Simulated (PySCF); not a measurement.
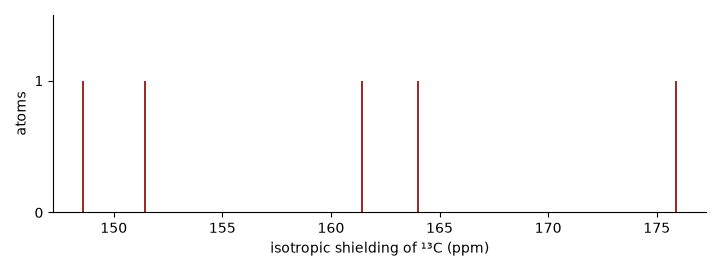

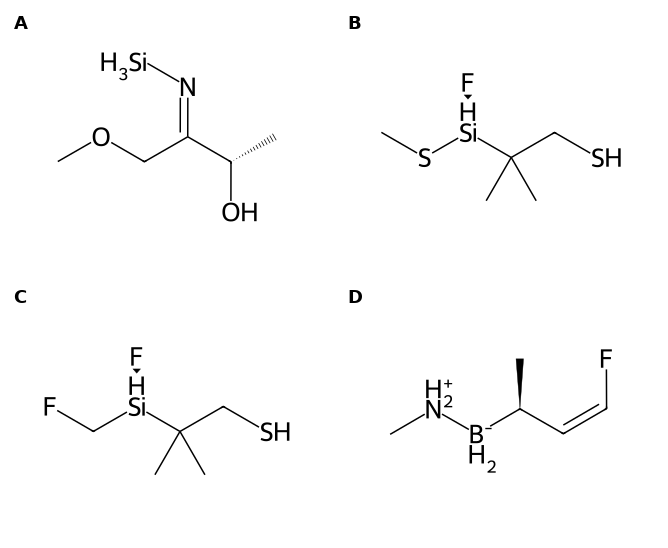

The sticks are computed shieldings of one of the molecules, for one fixed geometry (GFN2-xTB) with near-equal lines merged to their mean. Low shielding means a high chemical shift. Method: GIAO PBE0/pcSseg-1 NMR shielding, non-relativistic, gas phase (PySCF 2.14.0).

Question: Which molecule gives this pattern?

Answer: B, `CS[Si@@H](F)C(C)(C)CS`. Its 5 C atoms give lines at 148.6, 151.4, 161.4, 164.0, 175.9 ppm.

The geometry is semi-empirical. Around B, Si such bond lengths and angles can be off by a tenth of an ångström or more and by several degrees, and values that hang on the shape move with them.

Time and hardware: 4 timed runs behind this (PBE0/pcSseg-1 NMR shielding; inputs of 21 to 22 atoms) needed 38 to 92 s of wall time each, on one thread of various Arm Neoverse processors. The hosts were shared with other jobs.
